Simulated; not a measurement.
## Electronic structure of ClH4NSi···H2O in real space

Input

```
crystal:
  periodic: [false, false, false]
  atoms:
    - { symbol: Si, position_ang: [0.0, 0.0, 0.0] }
    - { symbol: "N", position_ang: [0.0, 0.0, 2.17] }
    - { symbol: H, position_ang: [-0.877, -0.2713, 2.7] }
    - { symbol: H, position_ang: [0.877, 0.2713, 2.7] }
    - { symbol: Cl, position_ang: [2.0086, 0.0, -0.7093] }
    - { symbol: H, position_ang: [-0.6877, 1.1914, -0.4862] }
    - { symbol: H, position_ang: [-0.6877, -1.1914, -0.4862] }
    - { symbol: O, position_ang: [1.0334, -1.5693, 0.6243] }
    - { symbol: H, position_ang: [0.4671, -2.4013, 0.5398] }
    - { symbol: H, position_ang: [0.6708, -1.0187, 1.7475] }
basis:
  gaussian: { orbitals: "6-31G*" }
hamiltonian:
  xc: b3lyp
  dispersion: d4
relax:
  f_tol: 0.15
  max_steps: 25
  restrain:
    - { distance: [0, 7], at: 2.88, k: 30.0 }
    - { distance: [9, 1], at: 2.26, k: 30.0 }
    - { distance: [0, 1], at: 1.82, k: 30.0 }
    - { distance: [9, 7], at: 1.01, k: 30.0 }
output:
  orbitals: {}
```

Command:

```sh
dft run input.yaml --threads 1 --pin off --max-ram 2048MiB --backend cpu --events-out ev --progress --plain --runs-dir out
```

The fields are those of the run's last geometry, not of the input's.

Not at a stationary point (largest force 0.9 eV/Å).

The calculation used an electronic-structure code, RKS B3LYP-D4/6-31G*.

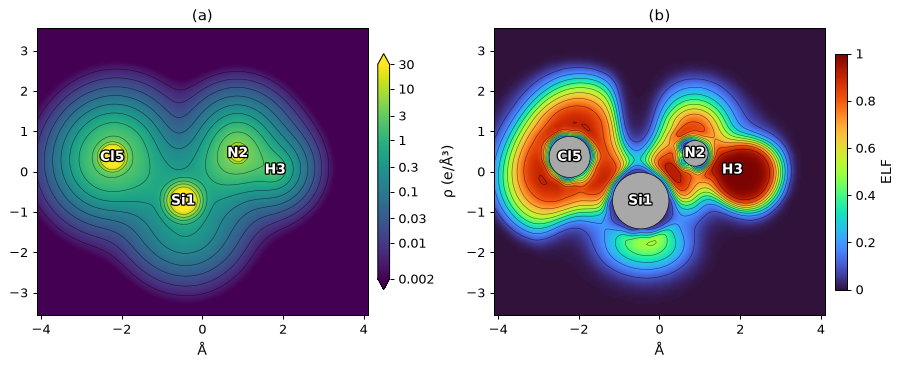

Figure 1. (a) electron density; (b) ELF on the plane of atoms Si1, N2 and H3. Grey discs cover the atomic cores in the ELF map.

Interpret the plot.

Atoms in the plane: Si, N, H and Cl. Si–N (1.79 Å): the density is about 0.98 e/Å³ at the midpoint; the ELF peaks at about 0.90 between the atoms (a shared but strongly polarised pair). Si–Cl (2.07 Å): the density is about 0.87 e/Å³ at the midpoint; the ELF peaks at about 0.90 between the atoms: a shared but strongly polarised pair. N–H (1.02 Å): the density is about 2.7 e/Å³ at the midpoint; the ELF climbs to about 1 towards the hydrogen, as it does in any bond to H: an ordinary covalent bond to hydrogen. The ELF also peaks beside Cl5, away from the bonds: lone-pair regions.

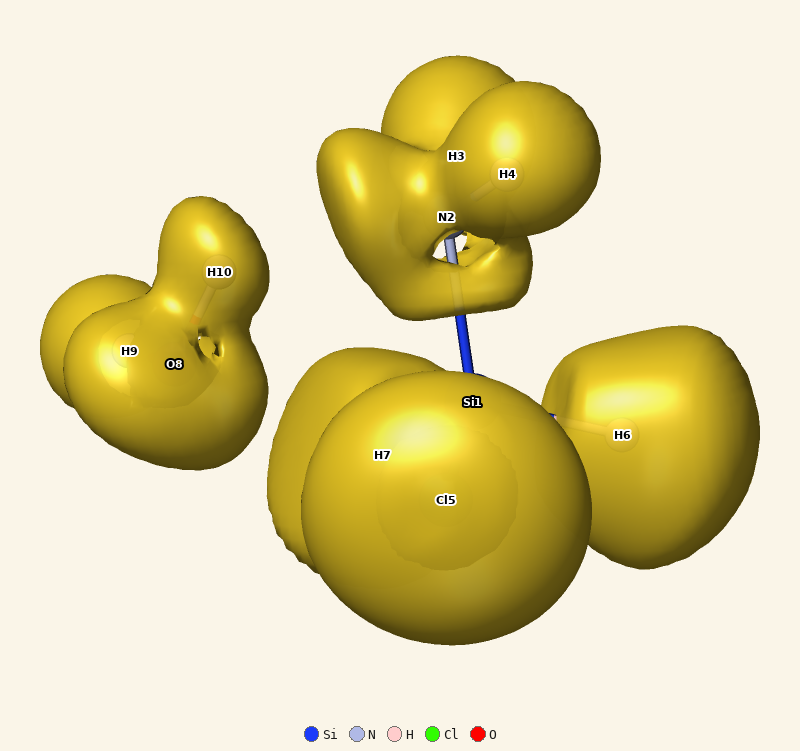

Figure 2. Isosurface of the ELF at 0.75 (yellow), seen across its widest extent. Core shells and regions of very low density are left out.

Where are the electrons localised?

At this value the surface marks out two regions around hydrogen nuclei, one region on Cl in which the atom's valence shell and bonds are merged, one joined region spread over several atoms (H, N), in which their bonds and any lone pairs are merged and one joined region spread over several atoms (H, O), in which their bonds and any lone pairs are merged. Profiles from the grid: Si1···O8 (2.89 Å): the ELF is about 0.05 at the midpoint.

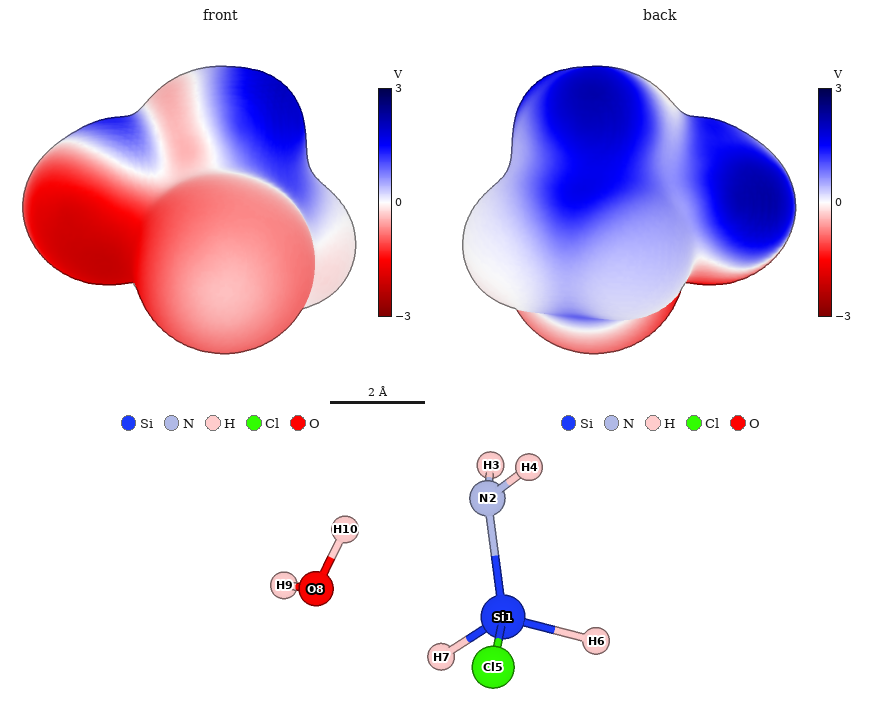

Figure 3. The molecular electrostatic potential painted on the density surface at 0.002 e/bohr³, seen from the front and from behind; red is negative and blue positive. The bare structure is drawn below in the same view.

Describe the electrostatic potential map.

The most negative region (about −2.1 V) lies over O8, the most positive (about +2.2 V) over H3 and H9. O8 is a likely acceptor of a hydrogen bond.

Cost: the B3LYP-D4/6-31G* relaxation behind this (10 atoms in its input) took 45 s on one thread of AMD EPYC 7R43 (Zen 3), with a peak memory of 0.18 GiB. The host was shared, so the time is rough. The program was a development build.
